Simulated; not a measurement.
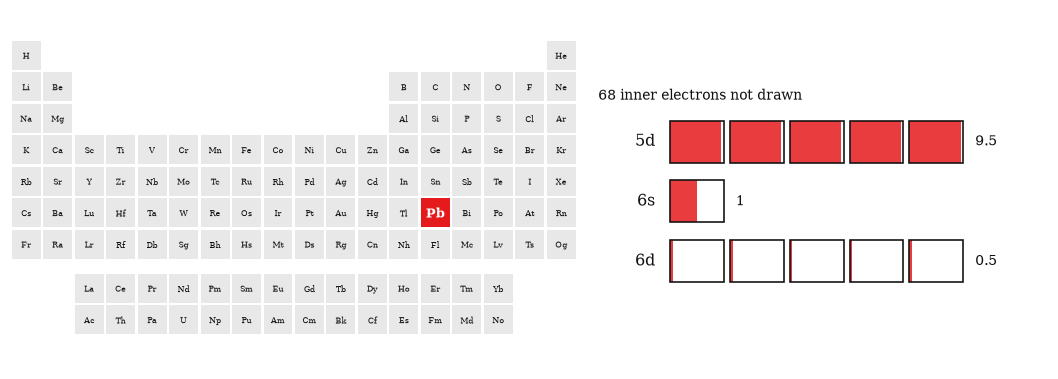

Left, the place of lead in the periodic table; right, the outer shells as the input fills them: a box for each of the 2l + 1 orbitals, shaded by the share of the shell that is filled, with the electron count at the right.

Run report: Pb³⁺, atomic calculation

The Pb³⁺ ion in the configuration [Xe] 4f14 5d9.5 6s1 6d0.5. Computed at this level: scalar-relativistic Kohn-Sham, exchange-only B88, spin-unpolarised, spherical densities, finite nucleus (the in-house radial solver).

### Summary

| quantity | value |
| --- | --- |
| outcome | converged |
| total energy | −20870.1788 hartree |
| kinetic energy | 23576.9472 hartree |
| electron–nucleus energy | −52005.0304 hartree |
| Hartree energy | 7939.8303 hartree |
| exchange–correlation energy | −381.925917 hartree |
| radius at density 0.001 e/bohr³ | 3.92 bohr |
| SCF iterations | 15 |
| hardware | 1 CPU thread, shared host |

### The input
```
Z 82
configuration [Xe] 4f14 5d9.5 6s1 6d0.5
relativity scalar-relativistic
functional b88,
spin unpolarised
nucleus finite rms 5.5012 fm
c 137.035999084
```

Energies in input and log are in hartree, lengths in bohr (the nuclear radius in fm).

Launched within a batch (the task file carries these settings):
```bash
python <driver script> task.json out
```

### Log
```
1s      1   2.0000       -3238.15670683
2s      1   2.0000        -580.21252490
2p      1   6.0000        -498.09338444
3s      1   2.0000        -140.17375977
3p      1   6.0000        -116.61405706
3d      1  10.0000         -92.51997709
4s      1   2.0000         -32.63510680
4p      1   6.0000         -24.91003007
4d      1  10.0000         -15.95104822
4f      1  14.0000          -6.05894810
5s      1   2.0000          -6.46154138
5p      1   6.0000          -4.31397264
5d      1   9.5000          -1.90684312
6s      1   1.0000          -1.43109384
6d      1   0.5000          -0.56498559
Etot -20870.178781945484
Ekin 23576.94724106277
Encl -52005.030441787894
Eh 7939.830335872992
Exc -381.92591709335
err 5.0025998261959365e-09
it 15
```

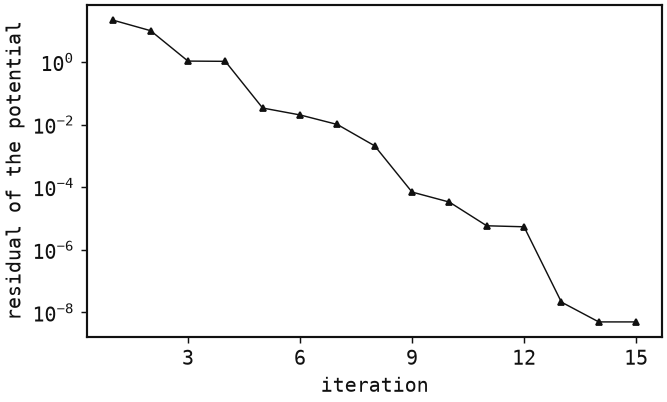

Convergence: residual of the potential against the iteration. The residual falls almost steadily, with no more than small rises or pauses. It goes from 22 to 5.0×10⁻⁹ in 15 steps.

### Orbitals

```tsv
orbital	occupation	energy (eV)	⟨r⟩ (bohr)	outer maximum (bohr)
1s	2	−88114.7	0.01606	0.00985
2s	2	−15788.4	0.06761	0.0572
2p	6	−13553.8	0.06143	0.0476
3s	2	−3814.3	0.1746	0.161
3p	6	−3173.2	0.1765	0.161
3d	10	−2517.6	0.1599	0.131
4s	2	−888.046	0.3843	0.362
4p	6	−677.836	0.4100	0.382
4d	10	−434.050	0.4310	0.388
5s	2	−175.827	0.8522	0.788
4f	14	−164.872	0.4537	0.350
5p	6	−117.389	0.9731	0.881
5d	9.5	−51.888	1.263	1.06
6s	1	−38.942	2.068	1.86
6d	0.5	−15.374	3.722	3.34
```

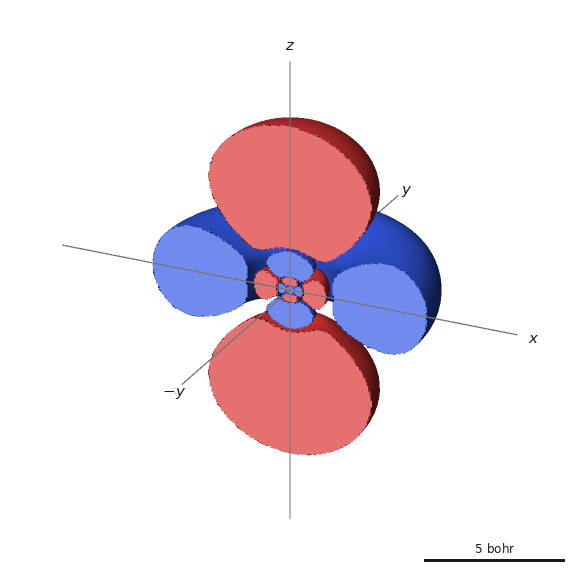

One occupied orbital is shown. The surface of constant |ψ| that holds about 90 % of the electron is drawn, red where ψ is positive and blue where it is negative, with the half in front of the xz plane cut away and the cut face painted. The radial function comes from the spherical calculation and is multiplied by a real spherical harmonic; the overall sign is chosen so that the largest lobe of P(r) is positive; at the scalar-relativistic level it is the large component. It is 6d(z²). It has two nodal cones about z and 3 radial nodes, at r = 0.182, 0.513 and 1.55 bohr; only the outer 2 can be made out at this scale. The outermost maximum of P² lies at 3.34 bohr, ⟨r⟩ = 3.72 bohr, 90 % of the charge lies within 5.37 bohr, and the eigenvalue is −15.4 eV, with 0.5 electrons in the shell.

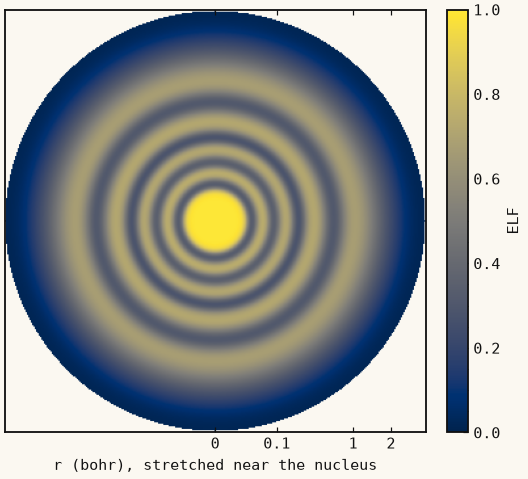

The electron localisation function as a disc about the nucleus, with the radius drawn as r to the power 0.35. Rings of low ELF, its minima, lie near r = 0.023, 0.088, 0.24 and 0.66 bohr and part the shells. Its maxima away from the nucleus lie near 0.048 bohr (0.74), 0.15 bohr (0.71), 0.39 bohr (0.72) and 1.1 bohr (0.68).

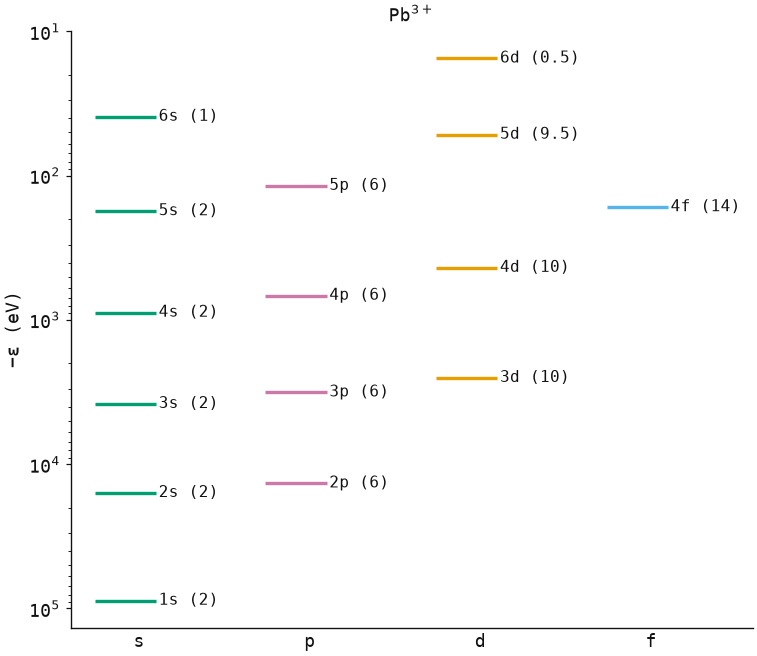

All occupied levels, on a logarithmic scale of binding energy, are drawn by angular momentum (occupations in brackets). The highest occupied level is 6d at −15.4 eV. The highest 4 occupied levels, from the top down, are 6d (−15.4 eV), 6s (−38.9 eV), 5d (−51.9 eV), 5p (−117.4 eV).

The run behind this needed 0.2 s on one thread (processor not recorded).
